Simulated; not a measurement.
System: Zr$_{2}$O, space group P6/mmm, 6 atoms in the cell.

```yaml
crystal:
  lattice:
    - [6.35231, 0.00000, 0.00000]
    - [-3.17615, 5.50126, 0.00000]
    - [0.00000, 0.00000, 2.80643]
  atoms:
    - { symbol: Zr, position: [0.50000, 0.00000, 0.00000] }
    - { symbol: Zr, position: [0.00000, 0.50000, 0.00000] }
    - { symbol: Zr, position: [0.50000, 0.50000, 0.00000] }
    - { symbol: Zr, position: [0.00000, 0.00000, 0.50000] }
    - { symbol: O, position: [0.33333, 0.66667, 0.50000] }
    - { symbol: O, position: [0.66667, 0.33333, 0.50000] }
```

Method: DFT PBE, scalar-relativistic, plane waves, PAW, no spin polarisation, 6×6×14 k mesh, 420 eV cutoff.

What does the calculation give for the electronic structure? The path is Γ–M–K–Γ–A–L–H–A|L–M|H–K.

A metal: bands cross the Fermi level along this path. Bands cross the Fermi level on Γ–M, M–K, K–Γ, Γ–A, A–L, H–A, L–M and H–K, and not on L–H. At M the nearest levels lie 0.18 eV below and 0.05 eV above the Fermi level. The density of states at the Fermi level is about 5.5 per eV and cell (mean within 0.25 eV), or 0.91 per atom.

The structure is an invented one, so it need not be a known or stable phase.

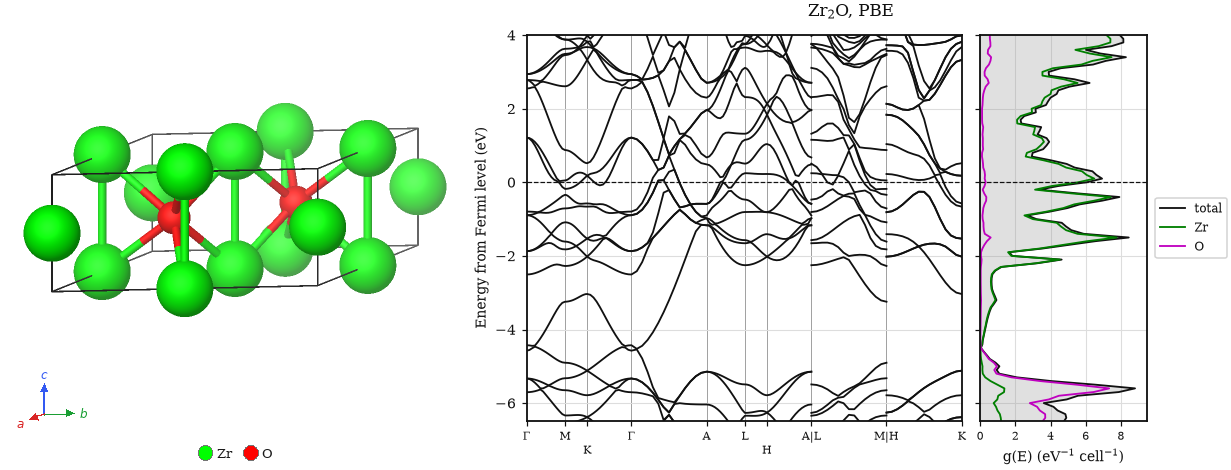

Band structure and density of states, beside the structure. Energies are counted from the Fermi level. The partial curves are projected on Löwdin-orthogonalised atomic shells.

The PBE single point behind this (6 atoms in its input) took 41 s on one thread of Intel Xeon 6975P-C (Granite Rapids), with a peak memory of 0.6 GiB. Launch command: `dft run input.yaml --threads 1 --pin off --max-ram 2560MiB --backend cpu --events-out ev --progress --plain --runs-dir out`. The host was shared, so the time is rough. The program was a development build.
